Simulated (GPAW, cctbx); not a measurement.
# Li₃TiCl₆: does the functional change the density? PBE, LDA and r²SCAN

Li₃TiCl₆, cubic, space group Fm3̄m (No. 225); a = 9.753 Å. The same cell was run with PBE, LDA and r²SCAN in GPAW, and the bars show how far three structure factors of the conventional cell lie from those by PBE. The geometry is the one relaxed with PBE. Core electrons are frozen as in free atoms, for r²SCAN as in those by PBE.

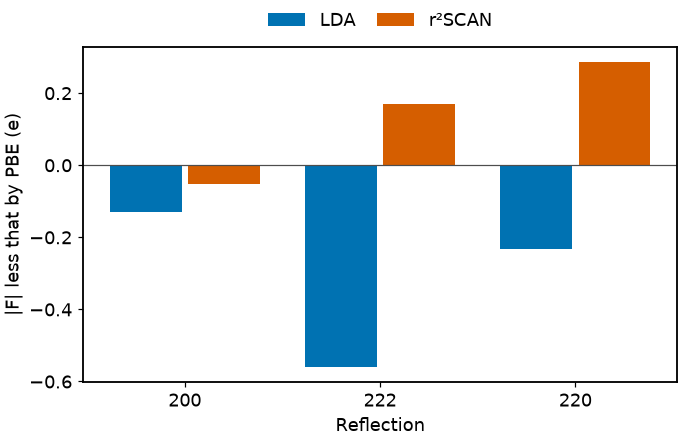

| functional | F(200) (e) | F(222) (e) | F(220) (e) |
| --- | --- | --- | --- |
| PBE | 192.749 | 247.288 | 17.668 |
| LDA | 192.620 | 246.729 | 17.434 |
| r²SCAN | 192.696 | 247.459 | 17.954 |

The largest difference is −0.559 e, by LDA on 222. For comparison, bonding itself changes |F| of 222 by 2.437 e with PBE, so the choice of functional is a small correction to it. The run says nothing on whether this crystal structure is the stable one.

Unless a measurement is named, the values are calculated.

Measured cost of the runs behind these results (Li3TiCl6), on shared hosts:

| program | run | level | atoms | k-mesh | cutoff | hardware | runs | wall time |
| --- | --- | --- | --- | --- | --- | --- | --- | --- |
| GPAW | SCF and density | PBE | 10 | 4×4×4 | 550 eV | 4 MPI ranks of Arm Neoverse V2 | 1 | 19 s |
| cctbx | structure factors | – | – | – | – | 1 thread of Arm Neoverse V2 | 3 | 0.28 to 0.3 s each |
| GPAW | SCF and density | LDA | 10 | 4×4×4 | 550 eV | 4 MPI ranks of Arm Neoverse V2 | 1 | 18 s |
| GPAW | SCF and density | r2SCAN | 10 | 4×4×4 | 550 eV | 4 MPI ranks of Arm Neoverse V2 | 1 | 1.9 min |

Each time is that of one step. Some steps read the files of earlier runs, which need not all be listed here.
